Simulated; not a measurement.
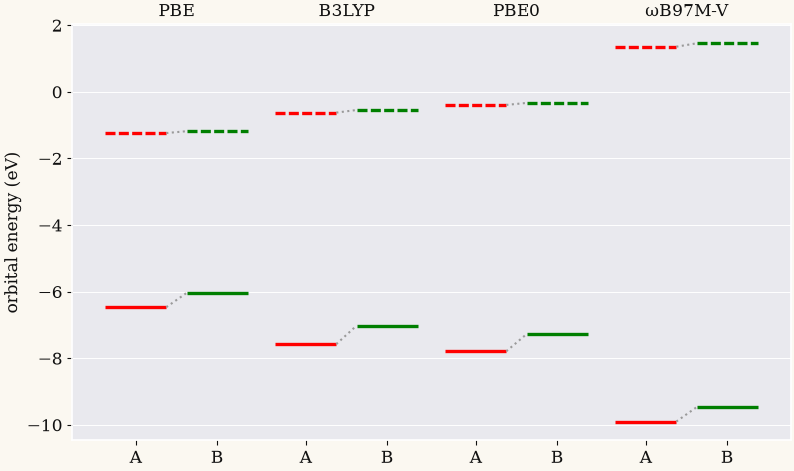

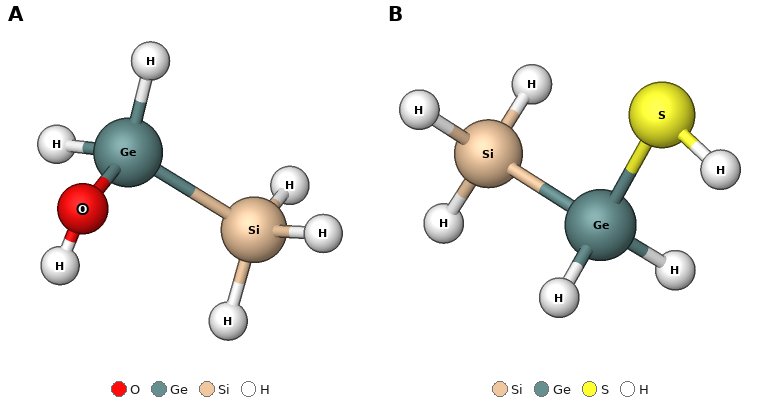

One change: A, GeSiH₆O (SMILES [OH][GeH2][SiH3]), becomes B, GeSiH₆S (SMILES [SiH3][GeH2][SH]). OH on Ge is replaced by SH. HOMO (solid) and LUMO (dashed) computed in def2-TZVPP at PBE0-D4/def2-TZVP geometries, both minima by their frequencies, gas phase. Empty levels above zero depend strongly on the basis.

> What does the change do to HOMO and LUMO?

PBE: the HOMO rises by 0.43 eV, the LUMO rises by 0.06 eV, and the separation goes from 5.23 to 4.86 eV. B3LYP: the HOMO rises by 0.56 eV, the LUMO rises by 0.08 eV, and the separation goes from 6.95 to 6.47 eV. PBE0: the HOMO rises by 0.52 eV, the LUMO rises by 0.06 eV, and the separation goes from 7.40 to 6.94 eV. ωB97M-V: the HOMO rises by 0.43 eV, the LUMO rises by 0.10 eV, and the separation goes from 11.26 to 10.92 eV.

> Do the functionals agree on the effect?

They agree on the direction for both levels; the HOMO shift lies between 0.43 and 0.56 eV and the LUMO shift between 0.06 and 0.10 eV, while the separations themselves differ by up to 6.1 eV between functionals.
